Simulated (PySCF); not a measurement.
```xyz
16

O     2.8887    0.1687    0.5394
B     1.6312   -0.2838    0.2792
O     1.4264   -1.6296    0.1781
C     0.3943    0.6253    0.0894
C     0.2384    2.0003    0.1158
N    -1.0537    2.3642   -0.1020
C    -1.6961    1.2323   -0.2597
N    -0.8874    0.1361   -0.1585
Si   -1.4426   -1.5598   -0.3133
H     2.9496    1.1262    0.5953
H     2.2319   -2.1421    0.3062
H     1.0116    2.7531    0.2822
H    -2.7660    1.1407   -0.4532
H    -1.2305   -2.3086    0.9510
H    -0.8098   -2.2276   -1.4783
H    -2.9048   -1.3981   -0.5607
```

Geometry: PBE0-D3(BJ)/def2-SVP.

All numbers below come from PySCF, PBE0/pcSseg-1, SCF density, gas phase, non-relativistic.

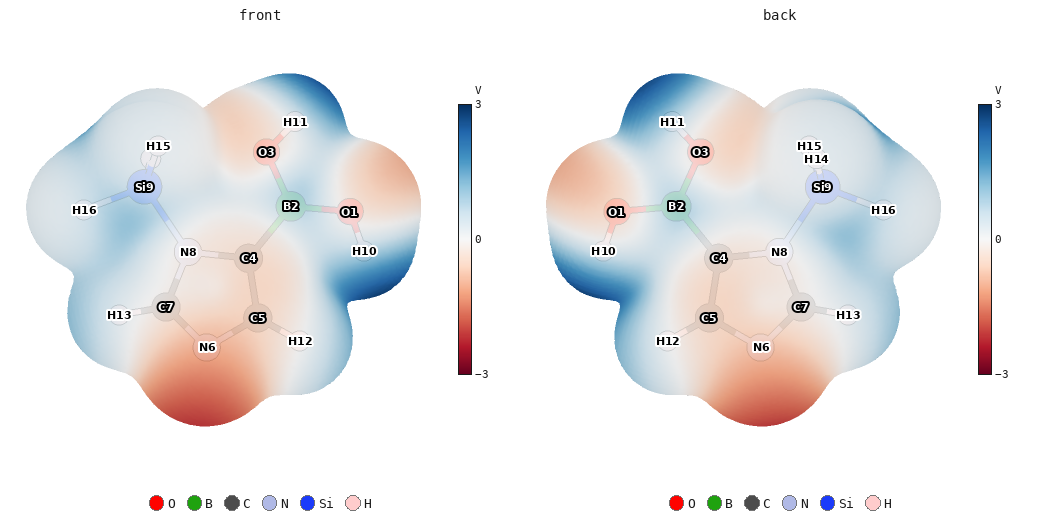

C₃H₇BN₂O₂Si. The molecular electrostatic potential painted on the density surface at 0.002 e/bohr³, seen from the front and from behind; the colour scale runs from red (negative) to blue (positive).

> Which sites attract a positive test charge, and which a negative one?

A positive charge is drawn to the negative regions and a negative charge to the positive ones. The most negative region (about −2.1 V) lies over N6, the most positive (about +2.7 V) over H10. N6 is a likely acceptor of a hydrogen bond.

> How polar is the molecule by this calculation?

Its dipole moment is 2.55 D.

Timing: the PBE0/pcSseg-1 NMR shielding run behind this (16 atoms in its input) took 37 s (wall time) on one thread of Arm Neoverse V1, with a peak memory of 1 GiB. The host was shared with other jobs.
